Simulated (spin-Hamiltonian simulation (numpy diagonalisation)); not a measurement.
# EPR of VO²⁺ as the crystal turns

Each point is a computed resonance of the vanadyl ion VO²⁺ at 94 GHz for one direction of the field in the xy plane. Spin S = 1/2; g = 1.9624, 1.9693 and 1.9364 along x, y and z; A(⁵¹V) = −192, −175 and −476 MHz along x, y and z.

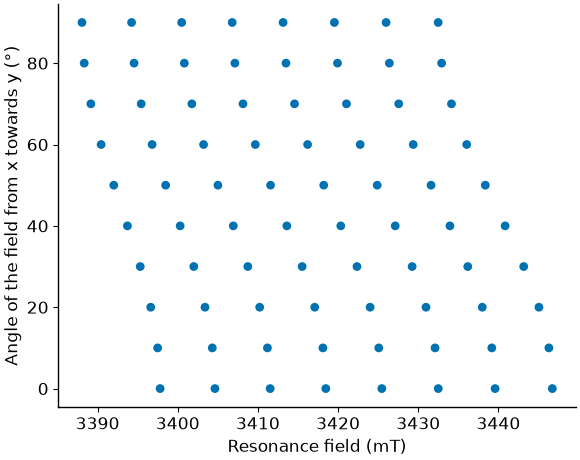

The ⁵¹V nucleus, with spin 7/2, splits the resonance into eight. With the field along x the lines run from 3397.8 to 3446.7 mT, so |A| = g μ_B ΔB/h = 192 MHz for a mean step of 6.99 mT. With the field along y the lines run from 3388.1 to 3432.5 mT, so |A| = g μ_B ΔB/h = 175 MHz for a mean step of 6.35 mT.
